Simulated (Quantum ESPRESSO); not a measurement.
# Carriers in LaSb (invented, zincblende type), part 4 of 6

Aim: where do the bands of LaSb (invented, zincblende type) have their extrema, how heavy are electrons and holes, and what Seebeck coefficient follows?

Quantum ESPRESSO 7.5; DFT PBE, scalar-relativistic, plane waves, GBRV ultrasoft pseudopotentials.

So far, gap on the ground-state mesh (eV): step 2 (a first look on a coarse mesh) 1.28; step 3 (relaxation) 1.33. The relaxed cell has a = 7.279 Å (conventional setting).

## (5) Bands over the whole zone

A mesh of 16×16×16 points at fixed density shows where the extrema lie and feeds the interpolation.

The input, nscf.in:

```
 &control
  verbosity = 'high'
    calculation='nscf',
    prefix='x',
    outdir='./tmp',
    pseudo_dir='./pseudo',
 /
 &system
  nbnd = 21
    ibrav=0,
    nat=2,
    ntyp=2,
    ecutwfc=40.0,
    ecutrho=240.0,
    occupations='fixed',
 /
 &electrons
  diago_full_acc = .true.
  diago_thr_init = 1.0d-9
    conv_thr=1.0d-12,
    mixing_beta=0.7,
    electron_maxstep=100,
 /
ATOMIC_SPECIES
 La    138.9055  La.upf
 Sb    121.7600  Sb.upf
CELL_PARAMETERS angstrom
     0.000000000    3.639674833    3.639674833
     3.639674833    0.000000000    3.639674833
     3.639674833    3.639674833    0.000000000
ATOMIC_POSITIONS crystal
 La     0.000000000   0.000000000   0.000000000
 Sb     0.250000000   0.250000000   0.250000000
K_POINTS automatic
 16 16 16 0 0 0
```

Started as:

```sh
$ OMP_NUM_THREADS=1 mpirun -n 4 pw.x -nk 4 -in nscf.in > nscf.out
```

Log:

```text
[banner, memory and clock lines left out]
Program PWSCF v.7.5

     Atomic positions and unit cell read from directory:
     ./tmp/x.save/

     Message from routine setup:
     using ibrav=0 with symmetry is DISCOURAGED, use correct ibrav instead

     G-vector sticks info

     bravais-lattice index     =            0
     lattice parameter (alat)  =       9.7269  a.u.
     unit-cell volume          =     650.7503 (a.u.)^3
     number of atoms/cell      =            2
     number of atomic types    =            2
     number of electrons       =        26.00
     number of Kohn-Sham states=           21
     kinetic-energy cutoff     =      40.0000  Ry
     charge density cutoff     =     240.0000  Ry
     Exchange-correlation=  SLA  PW   PBX  PBC
                           (   1   4   3   4   0   0   0)

     celldm(1)=   9.726945  celldm(2)=   0.000000  celldm(3)=   0.000000
     celldm(4)=   0.000000  celldm(5)=   0.000000  celldm(6)=   0.000000

     crystal axes: (cart. coord. in units of alat)
               a(1) = (   0.000000   0.707107   0.707107 )
               a(2) = (   0.707107   0.000000   0.707107 )
               a(3) = (   0.707107   0.707107   0.000000 )

     reciprocal axes: (cart. coord. in units 2 pi/alat)
               b(1) = ( -0.707107  0.707107  0.707107 )
               b(2) = (  0.707107 -0.707107  0.707107 )
               b(3) = (  0.707107  0.707107 -0.707107 )

     PseudoPot. # 1 for La read from file:
     ./pseudo/La.upf
     Pseudo is Ultrasoft + core correction, Zval = 11.0
     Using radial grid of  995 points,  8 beta functions with:
                l(1) =   0
                l(2) =   0
                l(3) =   1
                l(4) =   1
                l(5) =   2
                l(6) =   2
                l(7) =   3
                l(8) =   3
     Q(r) pseudized with  8 coefficients,  rinner =    1.700   1.700   1.700
                                                       1.700   1.700   1.700
                                                       1.700

     PseudoPot. # 2 for Sb read from file:
     ./pseudo/Sb.upf
     Pseudo is Ultrasoft + core correction, Zval = 15.0
     Using radial grid of  891 points,  6 beta functions with:
                l(1) =   0
                l(2) =   0
                l(3) =   1
                l(4) =   1
                l(5) =   2
                l(6) =   2
     Q(r) pseudized with  8 coefficients,  rinner =    1.350   1.350   1.350
                                                       1.350   1.350

     atomic species   valence    mass     pseudopotential
     La               11.00   138.90550     La( 1.00)
     Sb               15.00   121.76000     Sb( 1.00)

     24 Sym. Ops. (no inversion) found

   Cartesian axes

     site n.     atom                  positions (alat units)
         1        La     tau(   1) = (   0.0000000   0.0000000   0.0000000  )
         2        Sb     tau(   2) = (   0.3535534   0.3535534   0.3535534  )

   Crystallographic axes

     site n.     atom                  positions (cryst. coord.)
         1        La     tau(   1) = (  0.0000000  0.0000000  0.0000000  )
         2        Sb     tau(   2) = (  0.2500000  0.2500000  0.2500000  )

     number of k points=   145
                       cart. coord. in units 2pi/alat
        k(    1) = (   0.0000000   0.0000000   0.0000000), wk =   0.0004883
        k(    2) = (   0.0441942   0.0441942  -0.0441942), wk =   0.0039062
        k(    3) = (   0.0883883   0.0883883  -0.0883883), wk =   0.0039062
        k(    4) = (   0.1325825   0.1325825  -0.1325825), wk =   0.0039062
        k(    5) = (   0.1767767   0.1767767  -0.1767767), wk =   0.0039062
        k(    6) = (   0.2209709   0.2209709  -0.2209709), wk =   0.0039062
        [...]

                       cryst. coord.
        k(    1) = (   0.0000000   0.0000000   0.0000000), wk =   0.0004883
        k(    2) = (   0.0000000   0.0000000   0.0625000), wk =   0.0039062
        k(    3) = (   0.0000000   0.0000000   0.1250000), wk =   0.0039062
        k(    4) = (  -0.0000000  -0.0000000   0.1875000), wk =   0.0039062
        k(    5) = (   0.0000000   0.0000000   0.2500000), wk =   0.0039062
        k(    6) = (   0.0000000   0.0000000   0.3125000), wk =   0.0039062
        [...]

     Dense  grid:    40821 G-vectors     FFT dimensions: (  48,  48,  48)

     Smooth grid:    22219 G-vectors     FFT dimensions: (  40,  40,  40)

     Dynamical RAM for                 wfc:       0.89 MB

     Dynamical RAM for     wfc (w. buffer):       0.89 MB

     Dynamical RAM for           str. fact:       1.25 MB

     Dynamical RAM for           local pot:       0.00 MB

     Dynamical RAM for          nlocal pot:       2.12 MB

     Dynamical RAM for                qrad:       5.97 MB

     Dynamical RAM for          rho,v,vnew:       4.40 MB

     Dynamical RAM for           G-vectors:       2.51 MB

     Dynamical RAM for          h,s,v(r/c):       0.08 MB

     Dynamical RAM for          <psi|beta>:       0.02 MB

     Dynamical RAM for                 psi:       1.78 MB

     Dynamical RAM for                hpsi:       1.78 MB

     Dynamical RAM for                spsi:       1.78 MB

     Dynamical RAM for      wfcinit/wfcrot:       1.79 MB

     Dynamical RAM for           addusdens:      87.05 MB

     Check: negative core charge=   -0.000004

     The potential is recalculated from file :
     ./tmp/x.save/charge-density

     negative rho (up, down):  5.119E-02 0.000E+00
     Starting wfcs are   29 randomized atomic wfcs

     Band Structure Calculation
     Davidson diagonalization with overlap

     Computing kpt #:     1  of    37 on this pool

     Computing kpt #:     2  of    37 on this pool

     Computing kpt #:     3  of    37 on this pool

     Computing kpt #:     4  of    37 on this pool

     Computing kpt #:     5  of    37 on this pool

     Computing kpt #:     6  of    37 on this pool

     Computing kpt #:     7  of    37 on this pool

     Computing kpt #:     8  of    37 on this pool

     Computing kpt #:     9  of    37 on this pool

     Computing kpt #:    10  of    37 on this pool

     Computing kpt #:    11  of    37 on this pool

     Computing kpt #:    12  of    37 on this pool

     Computing kpt #:    13  of    37 on this pool

     Computing kpt #:    14  of    37 on this pool

     Computing kpt #:    15  of    37 on this pool

     Computing kpt #:    16  of    37 on this pool

[...]
Computing kpt #:    30  of    37 on this pool

     Computing kpt #:    31  of    37 on this pool

     Computing kpt #:    32  of    37 on this pool

     Computing kpt #:    33  of    37 on this pool

     Computing kpt #:    34  of    37 on this pool

     Computing kpt #:    35  of    37 on this pool

     Computing kpt #:    36  of    37 on this pool

     Computing kpt #:    37  of    37 on this pool

     ethr =  1.00E-09,  avg # of iterations = 45.3

     End of band structure calculation

          k = 0.0000 0.0000 0.0000 (  2733 PWs)   bands (ev):

   -27.0886 -21.4201 -21.4201 -21.4201 -21.4035 -21.4035 -10.6953 -10.6953
   -10.6953  -2.2620   4.6223   4.6223   4.6223   7.2166   7.8584   7.8584
     7.8584   7.9422   7.9422   7.9422   8.0129

          k = 0.0442 0.0442-0.0442 (  2737 PWs)   bands (ev):

   -27.0885 -21.4201 -21.4201 -21.4199 -21.4035 -21.4035 -10.7001 -10.6959
   -10.6959  -2.2453   4.5833   4.6358   4.6358   7.2725   7.8436   7.8436
     7.8565   7.9301   7.9301   7.9423   8.0258

          k = 0.0884 0.0884-0.0884 (  2755 PWs)   bands (ev):

   -27.0882 -21.4200 -21.4200 -21.4193 -21.4035 -21.4035 -10.7139 -10.6977
   -10.6977  -2.1977   4.4893   4.6737   4.6737   7.4020   7.8009   7.8009
     7.8515   7.9182   7.9182   7.9428   8.0488

          k = 0.1326 0.1326-0.1326 (  2767 PWs)   bands (ev):

   -27.0878 -21.4199 -21.4199 -21.4184 -21.4035 -21.4035 -10.7344 -10.7005
   -10.7005  -2.1269   4.3865   4.7289   4.7289   7.5308   7.7525   7.7525
     7.8451   7.9148   7.9148   7.9436   8.0760

     [... levels at further points cut ...]
          k =-0.7071 0.3536 0.0000 (  2780 PWs)   bands (ev):

   -27.0853 -21.4190 -21.4187 -21.4132 -21.4036 -21.4033 -10.8108 -10.7496
   -10.7357  -1.6825   4.5320   4.5956   5.5407   6.8491   7.6977   7.7931
     7.8445   7.8904   7.9407   8.0091   8.0345

     highest occupied, lowest unoccupied level (ev):     5.5407    6.8491

     XML data file, pseudopotentials, collected wavefunctions
```

It took 39 s on 4 MPI ranks of Arm Neoverse V1, shared host; peak memory 0.14 GiB; 2.6 min of CPU time.

This step gave:

| Quantity | Value |
| --- | --- |
| gap on the band mesh | 1.308 eV |

## (6) Bands along a path

The levels are followed along a path through the zone.

A path through the symmetry points, for the eye.

bands.in, as its differences from nscf.in of step 5:

```diff
@@ -2,3 +2,3 @@
   verbosity = 'high'
-    calculation='nscf',
+    calculation='bands',
     prefix='x',
@@ -33,3 +33,12 @@
  Sb     0.250000000   0.250000000   0.250000000
-K_POINTS automatic
- 16 16 16 0 0 0
+K_POINTS crystal
+ 50
+   0.000000000  0.000000000  0.000000000 1
+  -0.062500000 -0.062500000  0.000000000 1
+  -0.125000000 -0.125000000  0.000000000 1
+  -0.187500000 -0.187500000  0.000000000 1
+  -0.250000000 -0.250000000  0.000000000 1
+  -0.312500000 -0.312500000  0.000000000 1
+  -0.375000000 -0.375000000  0.000000000 1
+  -0.437500000 -0.437500000  0.000000000 1
+      [... 42 more points cut here ...]
```

Started as:

```sh
$ OMP_NUM_THREADS=1 mpirun -n 4 pw.x -nk 4 -in bands.in > bands.out
```

Log:

```text
[banner, memory and clock lines left out]
Program PWSCF v.7.5

     Atomic positions and unit cell read from directory:
     ./tmp/x.save/

     Message from routine setup:
     using ibrav=0 with symmetry is DISCOURAGED, use correct ibrav instead

     G-vector sticks info

     bravais-lattice index     =            0
     lattice parameter (alat)  =       9.7269  a.u.
     unit-cell volume          =     650.7503 (a.u.)^3
     number of atoms/cell      =            2
     number of atomic types    =            2
     number of electrons       =        26.00
     number of Kohn-Sham states=           21
     kinetic-energy cutoff     =      40.0000  Ry
     charge density cutoff     =     240.0000  Ry
     Exchange-correlation=  SLA  PW   PBX  PBC
                           (   1   4   3   4   0   0   0)

     celldm(1)=   9.726945  celldm(2)=   0.000000  celldm(3)=   0.000000
     celldm(4)=   0.000000  celldm(5)=   0.000000  celldm(6)=   0.000000

     crystal axes: (cart. coord. in units of alat)
               a(1) = (   0.000000   0.707107   0.707107 )
               a(2) = (   0.707107   0.000000   0.707107 )
               a(3) = (   0.707107   0.707107   0.000000 )

     reciprocal axes: (cart. coord. in units 2 pi/alat)
               b(1) = ( -0.707107  0.707107  0.707107 )
               b(2) = (  0.707107 -0.707107  0.707107 )
               b(3) = (  0.707107  0.707107 -0.707107 )

     PseudoPot. # 1 for La read from file:
     ./pseudo/La.upf
     Pseudo is Ultrasoft + core correction, Zval = 11.0
     Using radial grid of  995 points,  8 beta functions with:
                l(1) =   0
                l(2) =   0
                l(3) =   1
                l(4) =   1
                l(5) =   2
                l(6) =   2
                l(7) =   3
                l(8) =   3
     Q(r) pseudized with  8 coefficients,  rinner =    1.700   1.700   1.700
                                                       1.700   1.700   1.700
                                                       1.700

     PseudoPot. # 2 for Sb read from file:
     ./pseudo/Sb.upf
     Pseudo is Ultrasoft + core correction, Zval = 15.0
     Using radial grid of  891 points,  6 beta functions with:
                l(1) =   0
                l(2) =   0
                l(3) =   1
                l(4) =   1
                l(5) =   2
                l(6) =   2
     Q(r) pseudized with  8 coefficients,  rinner =    1.350   1.350   1.350
                                                       1.350   1.350

     atomic species   valence    mass     pseudopotential
     La               11.00   138.90550     La( 1.00)
     Sb               15.00   121.76000     Sb( 1.00)

     24 Sym. Ops. (no inversion) found

   Cartesian axes

     site n.     atom                  positions (alat units)
         1        La     tau(   1) = (   0.0000000   0.0000000   0.0000000  )
         2        Sb     tau(   2) = (   0.3535534   0.3535534   0.3535534  )

   Crystallographic axes

     site n.     atom                  positions (cryst. coord.)
         1        La     tau(   1) = (  0.0000000  0.0000000  0.0000000  )
         2        Sb     tau(   2) = (  0.2500000  0.2500000  0.2500000  )

     number of k points=    50
                       cart. coord. in units 2pi/alat
        k(    1) = (   0.0000000   0.0000000   0.0000000), wk =   0.0400000
        k(    2) = (   0.0000000   0.0000000  -0.0883883), wk =   0.0400000
        k(    3) = (   0.0000000   0.0000000  -0.1767767), wk =   0.0400000
        k(    4) = (  -0.0000000   0.0000000  -0.2651650), wk =   0.0400000
        k(    5) = (   0.0000000   0.0000000  -0.3535534), wk =   0.0400000
        k(    6) = (   0.0000000  -0.0000000  -0.4419417), wk =   0.0400000
        [...]

                       cryst. coord.
        k(    1) = (   0.0000000   0.0000000   0.0000000), wk =   0.0400000
        k(    2) = (  -0.0625000  -0.0625000   0.0000000), wk =   0.0400000
        k(    3) = (  -0.1250000  -0.1250000   0.0000000), wk =   0.0400000
        k(    4) = (  -0.1875000  -0.1875000   0.0000000), wk =   0.0400000
        k(    5) = (  -0.2500000  -0.2500000   0.0000000), wk =   0.0400000
        k(    6) = (  -0.3125000  -0.3125000   0.0000000), wk =   0.0400000
        [...]

     Dense  grid:    40821 G-vectors     FFT dimensions: (  48,  48,  48)

     Smooth grid:    22219 G-vectors     FFT dimensions: (  40,  40,  40)

     Dynamical RAM for                 wfc:       0.89 MB

     Dynamical RAM for     wfc (w. buffer):       0.89 MB

     Dynamical RAM for           str. fact:       1.25 MB

     Dynamical RAM for           local pot:       0.00 MB

     Dynamical RAM for          nlocal pot:       2.12 MB

     Dynamical RAM for                qrad:       5.97 MB

     Dynamical RAM for          rho,v,vnew:       4.40 MB

     Dynamical RAM for           G-vectors:       2.51 MB

     Dynamical RAM for          h,s,v(r/c):       0.08 MB

     Dynamical RAM for          <psi|beta>:       0.02 MB

     Dynamical RAM for                 psi:       1.78 MB

     Dynamical RAM for                hpsi:       1.78 MB

     Dynamical RAM for                spsi:       1.78 MB

     Dynamical RAM for      wfcinit/wfcrot:       1.79 MB

     Dynamical RAM for           addusdens:      87.05 MB

     Check: negative core charge=   -0.000004

     The potential is recalculated from file :
     ./tmp/x.save/charge-density

     negative rho (up, down):  5.119E-02 0.000E+00
     Starting wfcs are   29 randomized atomic wfcs

     Band Structure Calculation
     Davidson diagonalization with overlap

     Computing kpt #:     1  of    13 on this pool

     Computing kpt #:     2  of    13 on this pool

     Computing kpt #:     3  of    13 on this pool

     Computing kpt #:     4  of    13 on this pool

     Computing kpt #:     5  of    13 on this pool

     Computing kpt #:     6  of    13 on this pool

     Computing kpt #:     7  of    13 on this pool

     Computing kpt #:     8  of    13 on this pool

     Computing kpt #:     9  of    13 on this pool

     Computing kpt #:    10  of    13 on this pool

     Computing kpt #:    11  of    13 on this pool

     Computing kpt #:    12  of    13 on this pool

     Computing kpt #:    13  of    13 on this pool

     ethr =  1.00E-09,  avg # of iterations = 44.0

     End of band structure calculation

          k = 0.0000 0.0000 0.0000 (  2733 PWs)   bands (ev):

   -27.0886 -21.4201 -21.4201 -21.4201 -21.4035 -21.4035 -10.6953 -10.6953
   -10.6953  -2.2620   4.6223   4.6223   4.6223   7.2166   7.8584   7.8584
     7.8584   7.9422   7.9422   7.9422   8.0129

          k = 0.0000 0.0000-0.0884 (  2737 PWs)   bands (ev):

   -27.0884 -21.4201 -21.4201 -21.4199 -21.4035 -21.4035 -10.7004 -10.6968
   -10.6968  -2.2397   4.5594   4.6463   4.6463   7.2899   7.8084   7.8611
     7.8611   7.9129   7.9439   7.9439   7.9946

          k = 0.0000 0.0000-0.1768 (  2766 PWs)   bands (ev):

   -27.0881 -21.4199 -21.4199 -21.4192 -21.4035 -21.4034 -10.7149 -10.7011
   -10.7011  -2.1762   4.4067   4.7174   4.7174   7.4432   7.6556   7.8679
     7.8679   7.8777   7.9494   7.9494   7.9748

          k =-0.0000 0.0000-0.2652 (  2778 PWs)   bands (ev):

   -27.0876 -21.4197 -21.4197 -21.4181 -21.4036 -21.4034 -10.7364 -10.7076
   -10.7076  -2.0813   4.2302   4.8324   4.8324   7.3875   7.6324   7.8522
     7.8753   7.8753   7.9588   7.9588   7.9659

     [... levels at further points cut ...]
          k = 0.0000 0.0000-0.7071 (  2778 PWs)   bands (ev):

   -27.0853 -21.4187 -21.4187 -21.4135 -21.4038 -21.4032 -10.8248 -10.7353
   -10.7353  -1.6826   3.8621   5.5202   5.5202   6.9192   7.7104   7.8122
     7.8576   7.8576   7.9605   7.9979   7.9979

     XML data file, pseudopotentials, collected wavefunctions
```

Wall time 14 s (4 MPI ranks); peak memory 0.14 GiB; 56 s of CPU time.

Electronic bands along the path, in eV, zero at the Fermi or highest occupied level of the dense run; v1 is the highest filled band, c1 the lowest empty one:

| point | v3 | v2 | v1 | c1 | c2 | c3 | c4 |
| --- | --- | --- | --- | --- | --- | --- | --- |
| Γ | -0.92 | -0.92 | -0.92 | 1.68 | 2.32 | 2.32 | 2.32 |
| X | -1.68 | -0.02 | -0.02 | 1.38 | 2.17 | 2.27 | 2.32 |
| U | -1.34 | -0.44 | -0.21 | 1.36 | 2.22 | 2.23 | 2.32 |
| jump to K | -1.34 | -0.44 | -0.21 | 1.36 | 2.22 | 2.23 | 2.32 |
| Γ | -0.92 | -0.92 | -0.92 | 1.68 | 2.32 | 2.32 | 2.32 |
| L | -1.21 | -0.61 | -0.61 | 2.12 | 2.21 | 2.22 | 2.22 |
| W | -1.01 | -0.94 | 0.00 | 1.31 | 2.16 | 2.25 | 2.30 |
| X | -1.68 | -0.02 | -0.02 | 1.38 | 2.17 | 2.27 | 2.32 |

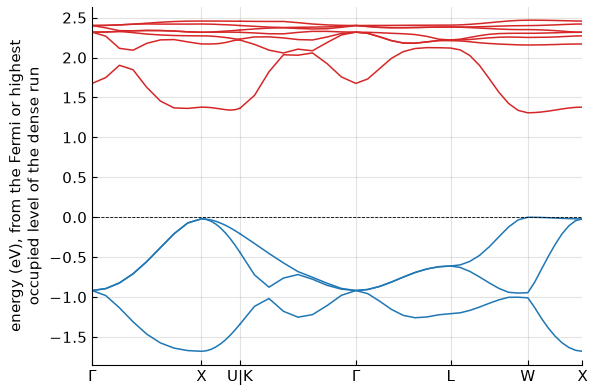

Electronic bands along the path; lines of filled and empty bands in two colours.

On this path the gap is direct, 1.31 eV, with the valence top at W and the conduction bottom at W.

(Part 4 of 6 ends here.)

[Launcher and loader lines and one remark on files are left out of these logs.]

[Logs are printed without paths, hosts, clocks, repeated set-up lines and the standing remarks that a program may print on its own settings, such as how far it seeks lower states.]

[Hosts, paths, dates, database ids (printed as entryN), source tags and the programs' standing remarks are cut or masked in the printed files.]
